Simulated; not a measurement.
# Molecular dynamics of SiH$_{5}$O (part 1 of 4)

The run: molecular dynamics of SiH$_{5}$O, multiplicity 2. Method and program: UKS r2SCANh-D4/def2-SVP.

It belongs to a series of runs on one base structure; here: dynamics from the highest image of the converged band. Figures and captions count atoms from 1; the log counts them from 0 in places.

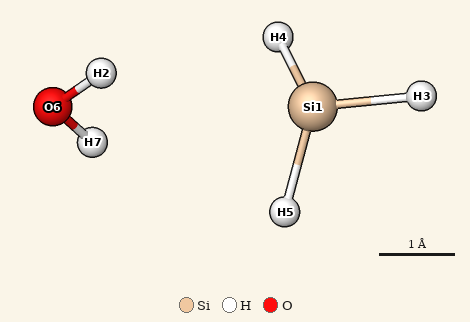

Fig. 1: The input geometry (ball-and-stick view, seen on its broad side; atoms are numbered from 1 in the order of the input). Bond lengths as drawn: H–O 0.96 Å and H–Si 1.49 Å.

Input
```yaml
crystal:
  periodic: [false, false, false]
  atoms:
    - { symbol: Si, position_ang: [0.357907, -0.066577, -0.221513] }
    - { symbol: H, position_ang: [0.373279, 0.199876, 2.693644] }
    - { symbol: H, position_ang: [0.980752, 0.049365, -1.567363] }
    - { symbol: H, position_ang: [-0.59537, 1.042159, 0.061657] }
    - { symbol: H, position_ang: [-0.281209, -1.39654, -0.010335] }
    - { symbol: O, position_ang: [-0.381387, -0.148064, 3.179034] }
    - { symbol: H, position_ang: [-0.96697, -0.481322, 2.493376] }
magnetization:
  spin_polarized: true
  initial_magnetization: 1
basis:
  gaussian: { orbitals: def2-SVP }
hamiltonian:
  xc: r2scanh
  dispersion: d4
md:
  timestep: 0.5
  n_steps: 200
  ensemble: nve
  temperature: 300.0
  initial_velocities: maxwell_boltzmann
  seed: 9821
```

Hardware: 2 threads of Arm Neoverse V2, 24 GiB of memory available, shared host.

Command:
```bash
dft run input.yaml --threads 2 --pin off --max-ram 3072MiB --backend cpu --events-out ev --progress --plain --runs-dir out
```

Log
```
Engine: dft, aarch64-unknown-linux-gnu
Functional definition: r2SCANh
  parameter a = 0.1
  parameter k0 = 0.174
  parameter k1 = 0.065
  parameter a1 = 4.9479
  exchange = (1 - a)*r2scan_x(k0 = k0, k1 = k1, a1 = a1) + a*exact_x
  correlation = r2scan_c
593 factors; integrals over basis functions are off by at most 3.2e-4 eV
mean field evaluation 1: about -9994.2675 eV, gradient 3.2e1 eV
mean field evaluation 2: about -9972.4113 eV, gradient 6.7e1 eV
mean field evaluation 4: about -9997.9589 eV, gradient 3.7e0 eV
mean field evaluation 8: about -9998.0213 eV, gradient 6.7e-2 eV
mean field -9998.02132606 eV, -367.4205068303 hartree, gradient 6.7e-5 eV, S^2 0.754259; 0 other end points of the search recorded, 0 dependent functions left out
the calculation of the forces begins
reference -9998.02133458 eV, -367.4205071434 hartree; 14, 13 occupied and 43, 44 virtual orbitals, 593 factors
md step     0: t =     0.00 fs  T =   300.0 K  F+E_penalty+E_count = -9998.03982863 eV  E_kin = 0.193890 eV  conserved = -9997.84593863 eV  (26 SCF iters)
these checks for a lower state are left out or cut short: starts, cluster_reference, orbital_swaps, neighbouring_geometries, increment
593 factors; integrals over basis functions are off by at most 3.5e-4 eV
mean field evaluation 16: about -9998.0158 eV, gradient 5.9e-1 eV
mean field -9998.01683982 eV, -367.4203419643 hartree, gradient 3.5e-5 eV, S^2 0.754297; 0 other end points of the search recorded, 0 dependent functions left out
the calculation of the forces begins
reference -9998.01684835 eV, -367.4203422777 hartree; 14, 13 occupied and 43, 44 virtual orbitals, 593 factors
md step     1: t =     0.50 fs  T =   293.2 K  F+E_penalty+E_count = -9998.03536195 eV  E_kin = 0.189505 eV  conserved = -9997.84585682 eV  (26 SCF iters)
[... from here on the SCF iterations and repeated set-up lines of each step are left out, up to the last step ...]
md step     2: t =     1.00 fs  T =   272.9 K  F+E_penalty+E_count = -9998.02204316 eV  E_kin = 0.176350 eV  conserved = -9997.84569307 eV  (26 SCF iters)
md step     3: t =     1.50 fs  T =   242.7 K  F+E_penalty+E_count = -9998.00235805 eV  E_kin = 0.156870 eV  conserved = -9997.84548790 eV  (26 SCF iters)
md step     4: t =     2.00 fs  T =   207.6 K  F+E_penalty+E_count = -9997.97948065 eV  E_kin = 0.134198 eV  conserved = -9997.84528222 eV  (26 SCF iters)
md step     5: t =     2.50 fs  T =   172.6 K  F+E_penalty+E_count = -9997.95663349 eV  E_kin = 0.111527 eV  conserved = -9997.84510623 eV  (27 SCF iters)
md step     6: t =     3.00 fs  T =   141.8 K  F+E_penalty+E_count = -9997.93660661 eV  E_kin = 0.091631 eV  conserved = -9997.84497543 eV  (26 SCF iters)
md step     7: t =     3.50 fs  T =   118.5 K  F+E_penalty+E_count = -9997.92149301 eV  E_kin = 0.076599 eV  conserved = -9997.84489358 eV  (26 SCF iters)
md step     8: t =     4.00 fs  T =   104.8 K  F+E_penalty+E_count = -9997.91261522 eV  E_kin = 0.067758 eV  conserved = -9997.84485682 eV  (26 SCF iters)
md step     9: t =     4.50 fs  T =   101.7 K  F+E_penalty+E_count = -9997.91057571 eV  E_kin = 0.065716 eV  conserved = -9997.84485933 eV  (26 SCF iters)
md step    10: t =     5.00 fs  T =   109.0 K  F+E_penalty+E_count = -9997.91534235 eV  E_kin = 0.070444 eV  conserved = -9997.84489840 eV  (28 SCF iters)
md step    11: t =     5.50 fs  T =   125.8 K  F+E_penalty+E_count = -9997.92629002 eV  E_kin = 0.081313 eV  conserved = -9997.84497677 eV  (28 SCF iters)
md step    12: t =     6.00 fs  T =   150.2 K  F+E_penalty+E_count = -9997.94216417 eV  E_kin = 0.097064 eV  conserved = -9997.84509997 eV  (28 SCF iters)
md step    13: t =     6.50 fs  T =   179.1 K  F+E_penalty+E_count = -9997.96100922 eV  E_kin = 0.115740 eV  conserved = -9997.84526876 eV  (26 SCF iters)
md step    14: t =     7.00 fs  T =   208.4 K  F+E_penalty+E_count = -9997.98018040 eV  E_kin = 0.134712 eV  conserved = -9997.84546889 eV  (27 SCF iters)
md step    15: t =     7.50 fs  T =   233.5 K  F+E_penalty+E_count = -9997.99658334 eV  E_kin = 0.150916 eV  conserved = -9997.84566781 eV  (27 SCF iters)
md step    16: t =     8.00 fs  T =   249.7 K  F+E_penalty+E_count = -9998.00719722 eV  E_kin = 0.161379 eV  conserved = -9997.84581832 eV  (26 SCF iters)
md step    17: t =     8.50 fs  T =   253.6 K  F+E_penalty+E_count = -9998.00980147 eV  E_kin = 0.163926 eV  conserved = -9997.84587522 eV  (26 SCF iters)
md step    18: t =     9.00 fs  T =   244.3 K  F+E_penalty+E_count = -9998.00367404 eV  E_kin = 0.157864 eV  conserved = -9997.84580991 eV  (26 SCF iters)
md step    19: t =     9.50 fs  T =   223.4 K  F+E_penalty+E_count = -9997.99000931 eV  E_kin = 0.144385 eV  conserved = -9997.84562443 eV  (27 SCF iters)
md step    20: t =    10.00 fs  T =   195.7 K  F+E_penalty+E_count = -9997.97185202 eV  E_kin = 0.126494 eV  conserved = -9997.84535763 eV  (26 SCF iters)
md step    21: t =    10.50 fs  T =   167.7 K  F+E_penalty+E_count = -9997.95347100 eV  E_kin = 0.108394 eV  conserved = -9997.84507701 eV  (26 SCF iters)
md step    22: t =    11.00 fs  T =   146.1 K  F+E_penalty+E_count = -9997.93929823 eV  E_kin = 0.094438 eV  conserved = -9997.84486007 eV  (26 SCF iters)
md step    23: t =    11.50 fs  T =   136.1 K  F+E_penalty+E_count = -9997.93273201 eV  E_kin = 0.087964 eV  conserved = -9997.84476809 eV  (26 SCF iters)
md step    24: t =    12.00 fs  T =   139.8 K  F+E_penalty+E_count = -9997.93520110 eV  E_kin = 0.090378 eV  conserved = -9997.84482311 eV  (26 SCF iters)
md step    25: t =    12.50 fs  T =   156.0 K  F+E_penalty+E_count = -9997.94583646 eV  E_kin = 0.100838 eV  conserved = -9997.84499853 eV  (26 SCF iters)
md step    26: t =    13.00 fs  T =   180.5 K  F+E_penalty+E_count = -9997.96187890 eV  E_kin = 0.116647 eV  conserved = -9997.84523142 eV  (26 SCF iters)
md step    27: t =    13.50 fs  T =   207.6 K  F+E_penalty+E_count = -9997.97963752 eV  E_kin = 0.134187 eV  conserved = -9997.84545008 eV  (26 SCF iters)
md step    28: t =    14.00 fs  T =   232.1 K  F+E_penalty+E_count = -9997.99558607 eV  E_kin = 0.149984 eV  conserved = -9997.84560238 eV  (26 SCF iters)
md step    29: t =    14.50 fs  T =   249.9 K  F+E_penalty+E_count = -9998.00717570 eV  E_kin = 0.161506 eV  conserved = -9997.84566926 eV  (26 SCF iters)
md step    30: t =    15.00 fs  T =   259.2 K  F+E_penalty+E_count = -9998.01315375 eV  E_kin = 0.167493 eV  conserved = -9997.84566062 eV  (26 SCF iters)
md step    31: t =    15.50 fs  T =   259.7 K  F+E_penalty+E_count = -9998.01344819 eV  E_kin = 0.167849 eV  conserved = -9997.84559890 eV  (27 SCF iters)
md step    32: t =    16.00 fs  T =   252.8 K  F+E_penalty+E_count = -9998.00885811 eV  E_kin = 0.163355 eV  conserved = -9997.84550333 eV  (26 SCF iters)
md step    33: t =    16.50 fs  T =   240.4 K  F+E_penalty+E_count = -9998.00077846 eV  E_kin = 0.155395 eV  conserved = -9997.84538377 eV  (27 SCF iters)
md step    34: t =    17.00 fs  T =   225.5 K  F+E_penalty+E_count = -9997.99102327 eV  E_kin = 0.145772 eV  conserved = -9997.84525136 eV  (27 SCF iters)
md step    35: t =    17.50 fs  T =   211.2 K  F+E_penalty+E_count = -9997.98164822 eV  E_kin = 0.136526 eV  conserved = -9997.84512210 eV  (26 SCF iters)
md step    36: t =    18.00 fs  T =   200.7 K  F+E_penalty+E_count = -9997.97469650 eV  E_kin = 0.129680 eV  conserved = -9997.84501637 eV  (27 SCF iters)
md step    37: t =    18.50 fs  T =   196.4 K  F+E_penalty+E_count = -9997.97186898 eV  E_kin = 0.126915 eV  conserved = -9997.84495376 eV  (27 SCF iters)
md step    38: t =    19.00 fs  T =   200.0 K  F+E_penalty+E_count = -9997.97420431 eV  E_kin = 0.129258 eV  conserved = -9997.84494660 eV  (28 SCF iters)
md step    39: t =    19.50 fs  T =   211.8 K  F+E_penalty+E_count = -9997.98187261 eV  E_kin = 0.136876 eV  conserved = -9997.84499701 eV  (27 SCF iters)
md step    40: t =    20.00 fs  T =   230.6 K  F+E_penalty+E_count = -9997.99413671 eV  E_kin = 0.149041 eV  conserved = -9997.84509608 eV  (28 SCF iters)
md step    41: t =    20.50 fs  T =   254.1 K  F+E_penalty+E_count = -9998.00948083 eV  E_kin = 0.164252 eV  conserved = -9997.84522858 eV  (27 SCF iters)
md step    42: t =    21.00 fs  T =   279.3 K  F+E_penalty+E_count = -9998.02585540 eV  E_kin = 0.180480 eV  conserved = -9997.84537548 eV  (26 SCF iters)
md step    43: t =    21.50 fs  T =   302.4 K  F+E_penalty+E_count = -9998.04098519 eV  E_kin = 0.195468 eV  conserved = -9997.84551746 eV  (27 SCF iters)
md step    44: t =    22.00 fs  T =   320.4 K  F+E_penalty+E_count = -9998.05268635 eV  E_kin = 0.207050 eV  conserved = -9997.84563667 eV  (26 SCF iters)
md step    45: t =    22.50 fs  T =   330.2 K  F+E_penalty+E_count = -9998.05915579 eV  E_kin = 0.213437 eV  conserved = -9997.84571854 eV  (27 SCF iters)
md step    46: t =    23.00 fs  T =   330.3 K  F+E_penalty+E_count = -9998.05921112 eV  E_kin = 0.213461 eV  conserved = -9997.84574989 eV  (26 SCF iters)
md step    47: t =    23.50 fs  T =   319.9 K  F+E_penalty+E_count = -9998.05249259 eV  E_kin = 0.206773 eV  conserved = -9997.84572000 eV  (26 SCF iters)
md step    48: t =    24.00 fs  T =   300.2 K  F+E_penalty+E_count = -9998.03963072 eV  E_kin = 0.194011 eV  conserved = -9997.84561949 eV  (26 SCF iters)
md step    49: t =    24.50 fs  T =   273.7 K  F+E_penalty+E_count = -9998.02236747 eV  E_kin = 0.176920 eV  conserved = -9997.84544796 eV  (26 SCF iters)
md step    50: t =    25.00 fs  T =   244.9 K  F+E_penalty+E_count = -9998.00353332 eV  E_kin = 0.158310 eV  conserved = -9997.84522350 eV  (26 SCF iters)
md step    51: t =    25.50 fs  T =   219.3 K  F+E_penalty+E_count = -9997.98674012 eV  E_kin = 0.141752 eV  conserved = -9997.84498806 eV  (26 SCF iters)
md step    52: t =    26.00 fs  T =   202.6 K  F+E_penalty+E_count = -9997.97572095 eV  E_kin = 0.130920 eV  conserved = -9997.84480051 eV  (26 SCF iters)
md step    53: t =    26.50 fs  T =   199.1 K  F+E_penalty+E_count = -9997.97342349 eV  E_kin = 0.128706 eV  conserved = -9997.84471793 eV  (26 SCF iters)
md step    54: t =    27.00 fs  T =   211.0 K  F+E_penalty+E_count = -9997.98114061 eV  E_kin = 0.136369 eV  conserved = -9997.84477197 eV  (26 SCF iters)
md step    55: t =    27.50 fs  T =   236.8 K  F+E_penalty+E_count = -9997.99802862 eV  E_kin = 0.153075 eV  conserved = -9997.84495381 eV  (26 SCF iters)
md step    56: t =    28.00 fs  T =   272.4 K  F+E_penalty+E_count = -9998.02123658 eV  E_kin = 0.176020 eV  conserved = -9997.84521669 eV  (26 SCF iters)
md step    57: t =    28.50 fs  T =   311.2 K  F+E_penalty+E_count = -9998.04661394 eV  E_kin = 0.201120 eV  conserved = -9997.84549379 eV  (26 SCF iters)
md step    58: t =    29.00 fs  T =   346.6 K  F+E_penalty+E_count = -9998.06973438 eV  E_kin = 0.224013 eV  conserved = -9997.84572097 eV  (26 SCF iters)
md step    59: t =    29.50 fs  T =   373.0 K  F+E_penalty+E_count = -9998.08689390 eV  E_kin = 0.241040 eV  conserved = -9997.84585398 eV  (26 SCF iters)
md step    60: t =    30.00 fs  T =   386.7 K  F+E_penalty+E_count = -9998.09581214 eV  E_kin = 0.249935 eV  conserved = -9997.84587696 eV  (26 SCF iters)
md step    61: t =    30.50 fs  T =   387.0 K  F+E_penalty+E_count = -9998.09590650 eV  E_kin = 0.250106 eV  conserved = -9997.84580060 eV  (26 SCF iters)
md step    62: t =    31.00 fs  T =   375.2 K  F+E_penalty+E_count = -9998.08815716 eV  E_kin = 0.242504 eV  conserved = -9997.84565338 eV  (27 SCF iters)
md step    63: t =    31.50 fs  T =   354.6 K  F+E_penalty+E_count = -9998.07467590 eV  E_kin = 0.229204 eV  conserved = -9997.84547233 eV  (26 SCF iters)
md step    64: t =    32.00 fs  T =   329.3 K  F+E_penalty+E_count = -9998.05813389 eV  E_kin = 0.212841 eV  conserved = -9997.84529336 eV  (27 SCF iters)
md step    65: t =    32.50 fs  T =   303.4 K  F+E_penalty+E_count = -9998.04121687 eV  E_kin = 0.196077 eV  conserved = -9997.84514013 eV  (26 SCF iters)
md step    66: t =    33.00 fs  T =   280.4 K  F+E_penalty+E_count = -9998.02625325 eV  E_kin = 0.181232 eV  conserved = -9997.84502096 eV  (26 SCF iters)
md step    67: t =    33.50 fs  T =   263.2 K  F+E_penalty+E_count = -9998.01506644 eV  E_kin = 0.170131 eV  conserved = -9997.84493500 eV  (27 SCF iters)
md step    68: t =    34.00 fs  T =   253.9 K  F+E_penalty+E_count = -9998.00897729 eV  E_kin = 0.164097 eV  conserved = -9997.84488025 eV  (27 SCF iters)
md step    69: t =    34.50 fs  T =   253.7 K  F+E_penalty+E_count = -9998.00882359 eV  E_kin = 0.163963 eV  conserved = -9997.84486077 eV  (27 SCF iters)
md step    70: t =    35.00 fs  T =   263.0 K  F+E_penalty+E_count = -9998.01489383 eV  E_kin = 0.170007 eV  conserved = -9997.84488661 eV  (25 SCF iters)
md step    71: t =    35.50 fs  T =   281.3 K  F+E_penalty+E_count = -9998.02677729 eV  E_kin = 0.181810 eV  conserved = -9997.84496714 eV  (26 SCF iters)
md step    72: t =    36.00 fs  T =   306.6 K  F+E_penalty+E_count = -9998.04322965 eV  E_kin = 0.198127 eV  conserved = -9997.84510241 eV  (26 SCF iters)
md step    73: t =    36.50 fs  T =   335.6 K  F+E_penalty+E_count = -9998.06217600 eV  E_kin = 0.216896 eV  conserved = -9997.84527999 eV  (26 SCF iters)
md step    74: t =    37.00 fs  T =   364.3 K  F+E_penalty+E_count = -9998.08091360 eV  E_kin = 0.235438 eV  conserved = -9997.84547525 eV  (26 SCF iters)
md step    75: t =    37.50 fs  T =   388.1 K  F+E_penalty+E_count = -9998.09650274 eV  E_kin = 0.250847 eV  conserved = -9997.84565543 eV  (26 SCF iters)
md step    76: t =    38.00 fs  T =   403.0 K  F+E_penalty+E_count = -9998.10627287 eV  E_kin = 0.260485 eV  conserved = -9997.84578797 eV  (26 SCF iters)
md step    77: t =    38.50 fs  T =   406.1 K  F+E_penalty+E_count = -9998.10833753 eV  E_kin = 0.262493 eV  conserved = -9997.84584477 eV  (26 SCF iters)
md step    78: t =    39.00 fs  T =   396.4 K  F+E_penalty+E_count = -9998.10202869 eV  E_kin = 0.256222 eV  conserved = -9997.84580690 eV  (26 SCF iters)
md step    79: t =    39.50 fs  T =   375.2 K  F+E_penalty+E_count = -9998.08815869 eV  E_kin = 0.242484 eV  conserved = -9997.84567427 eV  (26 SCF iters)
md step    80: t =    40.00 fs  T =   345.9 K  F+E_penalty+E_count = -9998.06899340 eV  E_kin = 0.223524 eV  conserved = -9997.84546978 eV  (26 SCF iters)
md step    81: t =    40.50 fs  T =   313.5 K  F+E_penalty+E_count = -9998.04788012 eV  E_kin = 0.202645 eV  conserved = -9997.84523540 eV  (26 SCF iters)
md step    82: t =    41.00 fs  T =   284.0 K  F+E_penalty+E_count = -9998.02858019 eV  E_kin = 0.183556 eV  conserved = -9997.84502457 eV  (26 SCF iters)
md step    83: t =    41.50 fs  T =   262.3 K  F+E_penalty+E_count = -9998.01444208 eV  E_kin = 0.169555 eV  conserved = -9997.84488753 eV  (26 SCF iters)
md step    84: t =    42.00 fs  T =   251.9 K  F+E_penalty+E_count = -9998.00763466 eV  E_kin = 0.162779 eV  conserved = -9997.84485572 eV  (26 SCF iters)
md step    85: t =    42.50 fs  T =   253.4 K  F+E_penalty+E_count = -9998.00867341 eV  E_kin = 0.163742 eV  conserved = -9997.84493126 eV  (26 SCF iters)
md step    86: t =    43.00 fs  T =   265.1 K  F+E_penalty+E_count = -9998.01639114 eV  E_kin = 0.171304 eV  conserved = -9997.84508736 eV  (26 SCF iters)
md step    87: t =    43.50 fs  T =   283.3 K  F+E_penalty+E_count = -9998.02834428 eV  E_kin = 0.183065 eV  conserved = -9997.84527948 eV  (26 SCF iters)
md step    88: t =    44.00 fs  T =   303.3 K  F+E_penalty+E_count = -9998.04149189 eV  E_kin = 0.196031 eV  conserved = -9997.84546101 eV  (25 SCF iters)
md step    89: t =    44.50 fs  T =   320.8 K  F+E_penalty+E_count = -9998.05291712 eV  E_kin = 0.207322 eV  conserved = -9997.84559535 eV  (26 SCF iters)
md step    90: t =    45.00 fs  T =   332.3 K  F+E_penalty+E_count = -9998.06040249 eV  E_kin = 0.214740 eV  conserved = -9997.84566277 eV  (26 SCF iters)
md step    91: t =    45.50 fs  T =   335.9 K  F+E_penalty+E_count = -9998.06275704 eV  E_kin = 0.217097 eV  conserved = -9997.84566003 eV  (26 SCF iters)
md step    92: t =    46.00 fs  T =   331.6 K  F+E_penalty+E_count = -9998.05988746 eV  E_kin = 0.214289 eV  conserved = -9997.84559807 eV  (26 SCF iters)
md step    93: t =    46.50 fs  T =   320.5 K  F+E_penalty+E_count = -9998.05265825 eV  E_kin = 0.207166 eV  conserved = -9997.84549254 eV  (26 SCF iters)
md step    94: t =    47.00 fs  T =   305.2 K  F+E_penalty+E_count = -9998.04263593 eV  E_kin = 0.197272 eV  conserved = -9997.84536393 eV  (26 SCF iters)
md step    95: t =    47.50 fs  T =   288.6 K  F+E_penalty+E_count = -9998.03176884 eV  E_kin = 0.186535 eV  conserved = -9997.84523366 eV  (26 SCF iters)
md step    96: t =    48.00 fs  T =   273.7 K  F+E_penalty+E_count = -9998.02204607 eV  E_kin = 0.176924 eV  conserved = -9997.84512168 eV  (26 SCF iters)
md step    97: t =    48.50 fs  T =   263.2 K  F+E_penalty+E_count = -9998.01516865 eV  E_kin = 0.170123 eV  conserved = -9997.84504517 eV  (26 SCF iters)
md step    98: t =    49.00 fs  T =   258.8 K  F+E_penalty+E_count = -9998.01227483 eV  E_kin = 0.167261 eV  conserved = -9997.84501419 eV  (26 SCF iters)
md step    99: t =    49.50 fs  T =   261.1 K  F+E_penalty+E_count = -9998.01377827 eV  E_kin = 0.168749 eV  conserved = -9997.84502947 eV  (26 SCF iters)
md step   100: t =    50.00 fs  T =   269.7 K  F+E_penalty+E_count = -9998.01935784 eV  E_kin = 0.174275 eV  conserved = -9997.84508276 eV  (27 SCF iters)
md step   101: t =    50.50 fs  T =   283.0 K  F+E_penalty+E_count = -9998.02809106 eV  E_kin = 0.182929 eV  conserved = -9997.84516162 eV  (27 SCF iters)
md step   102: t =    51.00 fs  T =   299.2 K  F+E_penalty+E_count = -9998.03865727 eV  E_kin = 0.193402 eV  conserved = -9997.84525499 eV  (27 SCF iters)
md step   103: t =    51.50 fs  T =   315.9 K  F+E_penalty+E_count = -9998.04951725 eV  E_kin = 0.204159 eV  conserved = -9997.84535820 eV  (26 SCF iters)
md step   104: t =    52.00 fs  T =   330.4 K  F+E_penalty+E_count = -9998.05901046 eV  E_kin = 0.213542 eV  conserved = -9997.84546853 eV  (26 SCF iters)
md step   105: t =    52.50 fs  T =   340.1 K  F+E_penalty+E_count = -9998.06541428 eV  E_kin = 0.219835 eV  conserved = -9997.84557901 eV  (26 SCF iters)
md step   106: t =    53.00 fs  T =   342.6 K  F+E_penalty+E_count = -9998.06706778 eV  E_kin = 0.221396 eV  conserved = -9997.84567179 eV  (26 SCF iters)
```

Cost: the r2SCANh-D4/def2-SVP dynamics run behind this (7 atoms in its input) needed 4.1 min of wall time on 2 threads of Arm Neoverse V2. The machine was shared with other jobs. The program was a development build.
